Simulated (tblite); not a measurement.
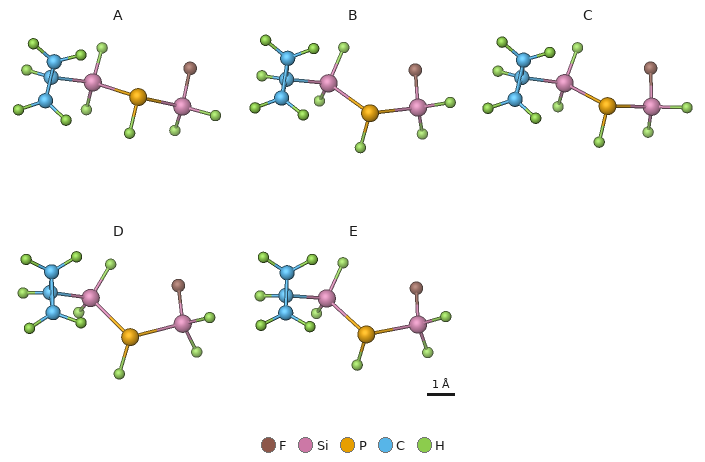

5 geometries from one relaxation of C₃H₁₀FPSi₂, in shuffled order. A ball-and-stick model, seen at a tilt.

Method: GFN2-xTB geometry optimisation, gas phase in tblite. 

Put them in the order of the run, from the start to the converged end.

Answer. D, E, B, C, A. They are steps 0, 27, 57, 75, 108, at +0.737 eV, +0.085 eV, +0.055 eV, +0.025 eV relative to the last. Over 108 geometry steps the energy falls by 0.737 eV. The largest move after the best rigid fit is that of an H atom, 1.33 Å. By element the largest moves are H 1.33 Å, P 1.07 Å, F 0.45 Å, C 0.35 Å, Si 0.09 Å. Near-neighbour distances that change, for instance: H–P 1.439 → 1.383 Å, F–Si 1.666 → 1.610 Å, C–H 1.126 → 1.081 Å, C–Si 1.855 → 1.885 Å. Bond angles that change, for instance: Si–P–H 113.5° → 94.3°, Si–P–H 111.9° → 96.9°, Si–C–C 113.1° → 120.7°. Among other motions, torsion angles change about C–Si by about 40°.

Time and hardware: the GFN2-xTB geometry optimisation behind this (17 atoms in its input) took 1.6 s of wall time on one thread of Arm Neoverse N1, with a peak memory of 0.18 GiB. The host was shared, so the time is rough.
